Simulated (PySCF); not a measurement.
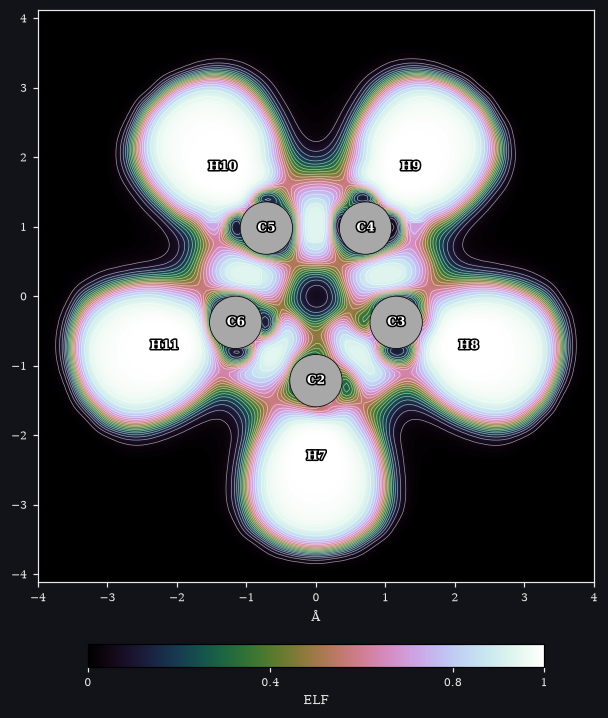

The picture shows: C₅H₅Pb (charge +1). ELF on the plane of atoms C3, C2 and C6. Grey discs cover the atomic cores.

Core potentials replace the inner electrons of Pb.

The calculation used RKS PBE0, Pb def2-SVP with ECP60, C def2-SVP, H def2-SVP; non-relativistic Hamiltonian with scalar-relativistic core potentials where named; density fitting (PySCF 2.14.0).

```xyz
11

Pb    0.0000    0.0000   -0.5560
C     1.2136    0.0000    1.7090
C     0.3750    1.1542    1.7090
C    -0.9818    0.7133    1.7090
C    -0.9818   -0.7133    1.7090
C     0.3750   -1.1542    1.7090
H     2.3033    0.0000    1.7630
H     0.7118    2.1906    1.7630
H    -1.8634    1.3539    1.7630
H    -1.8634   -1.3538    1.7630
H     0.7118   -2.1906    1.7630
```

> Interpret the plot.

The section cuts through C and H sites.
C–C (1.43 Å): the ELF peaks at about 0.95 between the atoms; a covalent bond.
C–H (1.09 Å): the ELF climbs to about 1 towards the hydrogen, as it does in any bond to H; an ordinary covalent bond to hydrogen.

Run time: the PySCF run behind this (11 atoms in its input) needed 25 s (wall time) on 2 threads of Arm Neoverse V2. The host was shared with other jobs, which can slow a run.
